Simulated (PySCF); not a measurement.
# One shape, several levels: ClGaGeH4 (SMILES [Cl][GaH][GeH3])

Aim: a comparison of 3 runs (HF/3-21G, PBE0/def2-SVP, r2SCAN/def2-SVP) of ClGaGeH4. 

Program for the calculation: PySCF 2.14.0.

## Step 1: The molecule

ClGaGeH4: 7 atoms, total charge 0, spin state singlet. SMILES: `[Cl][GaH][GeH3]`. The start is not the relaxed shape. At this shape the atoms don't form one bonded unit as the SMILES string has it.

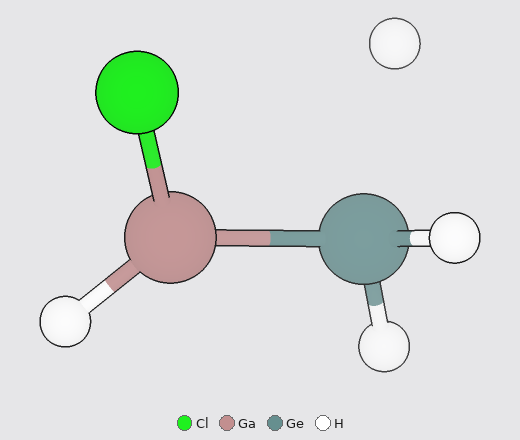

The structure, seen from a chosen angle (chlorine green, gallium pink, germanium teal, hydrogen white).

## Step 2: A single-point energy at HF/3-21G (run 1)

The input, start.xyz:

```xyz
7
ClGaGeH4
Cl    -1.484184    -2.430804     1.265779
Ga    -0.069984    -2.113904    -0.334121
Ge     1.384816    -0.187104    -0.014721
H     -0.175584    -3.167404    -1.485421
H     -0.140700     2.118900     0.102100
H      2.149216    -0.327704     1.311379
H      2.404516    -0.041304    -1.156521
```

The input, run.py:

```python
from pyscf import gto, scf

mol = gto.Mole()
mol.atom = 'start.xyz'
mol.verbose = 3
mol.max_memory = 1860
mol.basis = '3-21g'
mol.build()

calc0 = scf.RHF(mol)
calc0.conv_tol = 1e-10
calc0.kernel()
if not calc0.converged:
    calc0 = calc0.newton().run(calc0.mo_coeff, calc0.mo_occ)

energy = calc0.e_tot
print('Final energy', energy)
```

On the command line:

```bash
$ OMP_NUM_THREADS=1 python run.py
```

The log of the run:

```text
converged SCF energy = -4438.69905710568
Final energy -4438.699057105676
```

It took 1 s on 1 thread of Arm Neoverse V1, shared host; peak memory 0.12 GiB.

## Step 3: The energy at PBE0/def2-SVP (run 2)

The input, calc.py:

```python
from pyscf import gto, dft

mol = gto.M(
    atom=[
    ('Cl', (-1.484184, -2.430804, 1.265779)),
    ('Ga', (-0.069984, -2.113904, -0.334121)),
    ('Ge', (1.384816, -0.187104, -0.014721)),
    ('H', (-0.175584, -3.167404, -1.485421)),
    ('H', (-0.140700, 2.118900, 0.102100)),
    ('H', (2.149216, -0.327704, 1.311379)),
    ('H', (2.404516, -0.041304, -1.156521)),
],
    max_memory=1860,
    charge=0,
    verbose=4,
    basis='def2-svp',
)

mf = dft.RKS(mol, xc='pbe0')
mf.conv_tol = 1e-10
mf.grids.level = 5
mf.kernel()
if not mf.converged:
    mf = mf.newton().run(mf.mo_coeff, mf.mo_occ)

e_tot = mf.e_tot
print('Final energy', e_tot)
```

On the command line:

```bash
$ OMP_NUM_THREADS=1 python calc.py
```

The log of the run:

```text
PySCF version 2.14.0

[... 76 lines left out ...]
converged SCF energy = -4463.07330848819
Final energy -4463.073308488189
```

Run time: 26 s. Hardware: 1 thread of Arm Neoverse V1, shared host; peak memory 0.55 GiB.

## Step 4: A single-point energy at r2SCAN/def2-SVP (run 3)

The input, calc.py:

```python
from pyscf import gto, dft

system = gto.Mole()
system.atom = '''
Cl      -1.484184      -2.430804       1.265779
Ga      -0.069984      -2.113904      -0.334121
Ge       1.384816      -0.187104      -0.014721
H       -0.175584      -3.167404      -1.485421
H       -0.140700       2.118900       0.102100
H        2.149216      -0.327704       1.311379
H        2.404516      -0.041304      -1.156521
'''
system.basis = 'def2-svp'
system.verbose = 3
system.max_memory = 1860
system.charge = 0
system.build()

mf = dft.RKS(system, xc='r2scan')
mf.conv_tol = 1e-10
mf.grids.level = 5
mf.kernel()
if not mf.converged:
    mf = mf.newton().run(mf.mo_coeff, mf.mo_occ)

e_tot = mf.e_tot
print(f'total energy: {e_tot:.8f} hartree')
```

On the command line:

```bash
$ OMP_NUM_THREADS=1 python calc.py
```

The log of the run:

```text
converged SCF energy = -4463.70427786849
total energy: -4463.70427787 hartree
```

It took 53 s on 1 thread of Arm Neoverse V1, shared host; peak memory 0.56 GiB.

## Step 5: The series

```
run            level  integration grid   energy (Eh)  dipole moment (D)  HOMO energy (eV)  LUMO energy (eV)  wall time
  1         HF/3-21G                 –  -4438.699057               3.83             -8.95             -0.56        1 s
  2    PBE0/def2-SVP                 5  -4463.073308               2.67             -7.15             -3.47       26 s
  3  r2SCAN/def2-SVP                 5  -4463.704278               2.60             -6.53             -4.15       53 s
```

## Step 6: Outcome

| quantity | value |
| --- | --- |
| run 3: total energy | -4463.70428 Eh |
| run 3: dipole moment | 2.60 D |
| run 3: HOMO energy | -6.53 eV |
| run 3: LUMO energy | -4.15 eV |
| run 3: HOMO–LUMO gap | 2.39 eV |

What this shows: The dipole moment runs from 2.60 D (r2SCAN/def2-SVP) to 3.83 D (HF/3-21G). Basis or surroundings differ between these two runs. The HOMO–LUMO gap runs from 2.39 eV (r2SCAN/def2-SVP) to 8.39 eV (HF/3-21G). Totals of different functionals can't be ranked against each other. All runs together took 80 s, the longest 53 s.
